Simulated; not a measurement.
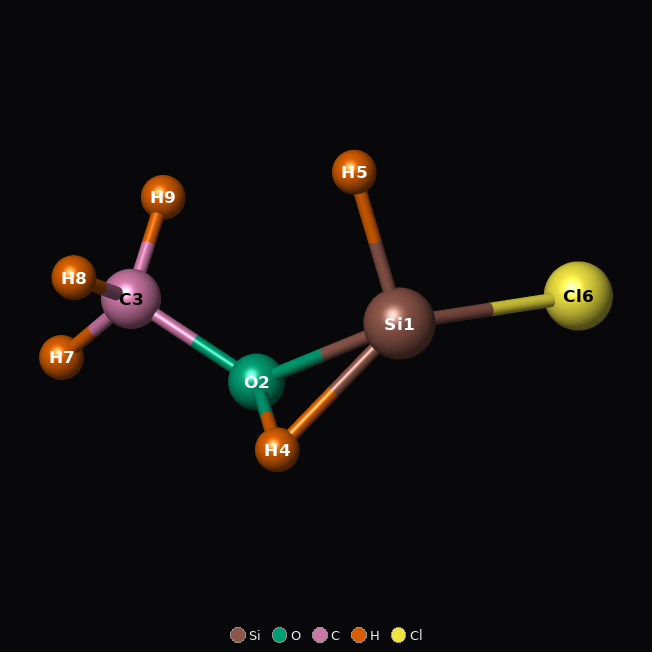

Sticks follow a distance rule. Harmonic vibrations computed with RKS PBE0-D4/def2-TZVP at a stationary point of the same level.

**Is this a minimum or a saddle point?**

A first-order saddle point: one imaginary frequency, 1518i cm⁻¹.

**List the wavenumbers.**

21 modes: 1518i, 76, 131, 184, 211, 528, 559, 745, 770, 903, 1034, 1172, 1195, 1461, 1476, 1495, 1891, 2120, 3043, 3122, 3146 cm⁻¹.

The PBE0-D4/def2-TZVP vibrational analysis behind this (9 atoms in its input) took 63 s of wall time on 4 threads of Arm Neoverse V2. The host was shared, and the program was a development build.
